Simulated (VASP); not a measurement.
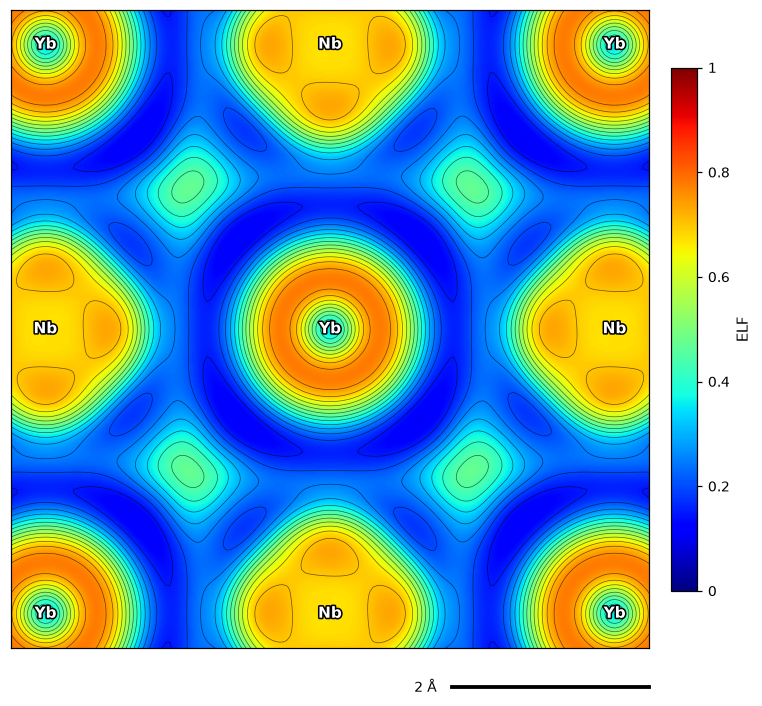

Figure 1: YbNb. ELF on the (001) plane of the conventional cell.

Space group Fm-3m; a generated structure, not necessarily the stable one.

Theory: VASP Kohn-Sham DFT of a periodic cell, PBE, VASP PAW PBE potentials, recommended (VASP 6.6.1).

Core electrons are frozen (PAW), and the valence fields are smoothed inside the atomic spheres.

### What do the fields say about this system?

- The section cuts through Yb and Nb sites.
- Yb–Nb (2.89 Å): the ELF is about 0.20 at the midpoint: no localised pair shows between them.
- The features right at Yb and Nb lie inside the PAW spheres, where the map follows smoothed inner orbitals and isn't to be read closely.

Run time: the PBE single point behind this (2 atoms in its input) took 2.6 min of wall time on one MPI rank of Intel Xeon 6975P-C (Granite Rapids). The command was `mpirun -np 1 vasp_std > vasp.out`. The host was shared, so the time is rough.
